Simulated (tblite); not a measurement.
## Relaxed scan of C₅H₁₁NOSi

The run: relaxed scan of C₅H₁₁NOSi, SMILES OCC[C@@H]1CC=N[SiH2]1. Method and program: GFN2-xTB relaxed scan under a harmonic restraint, gas phase (tblite 0.8.0).

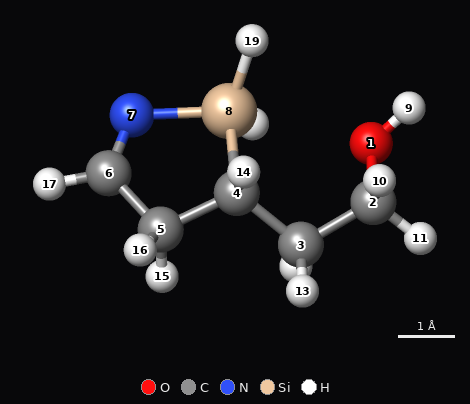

*The structure as given in the input (ball-and-stick view, seen at a tilt; atoms are numbered from 1 in the order of the input).*

The input
```
{"job": {"xc": "GFN2-xTB", "basis": "xTB", "coordinate": [["t", [7, 3, 4, 5], 1.0]], "kind": "drive"}, "charge": 0, "multiplicity": 1}
O      1.891738     1.360310    -0.040655
C      2.195600     0.056775     0.412240
C      1.030176    -0.854748     0.047249
C     -0.239712    -0.339620     0.704035
C     -1.487651    -1.168556     0.391494
C     -2.639896    -0.209218     0.267312
N     -2.453349     1.029082     0.157438
Si    -0.738963     1.432655     0.158181
H      2.474239     1.999341     0.379022
H      2.335200     0.050572     1.501328
H      3.123968    -0.296222    -0.059371
H      0.913222    -0.853069    -1.037796
H      1.265769    -1.873345     0.369265
H     -0.086063    -0.353384     1.788103
H     -1.383165    -1.676258    -0.572617
H     -1.699017    -1.934503     1.141367
H     -3.651185    -0.609337     0.253129
H     -0.412803     1.815760    -1.206755
H     -0.494437     2.451698     1.171703
```

The first line tells a small driver script what to run in tblite; the rest is the geometry in Å.

Run on 1 CPU thread, shared host.

Launched with:
```bash
OMP_NUM_THREADS=1 python <driver script> task.json out
```

What the program printed
```
point  coordinate     E/eV
  0     -9.900     -680.82351
  1     -0.400     -680.79909
  2      9.100     -680.76992
  3     18.500     -680.74011
```

Results in brief

```json
{"quantity": "outcome", "value": "converged"}
{"quantity": "wall time", "value": "1.1 s"}
{"quantity": "peak memory", "value": "0.19 GiB"}
```

Hardware: one thread of Arm Neoverse V2. The machine was shared with other jobs.
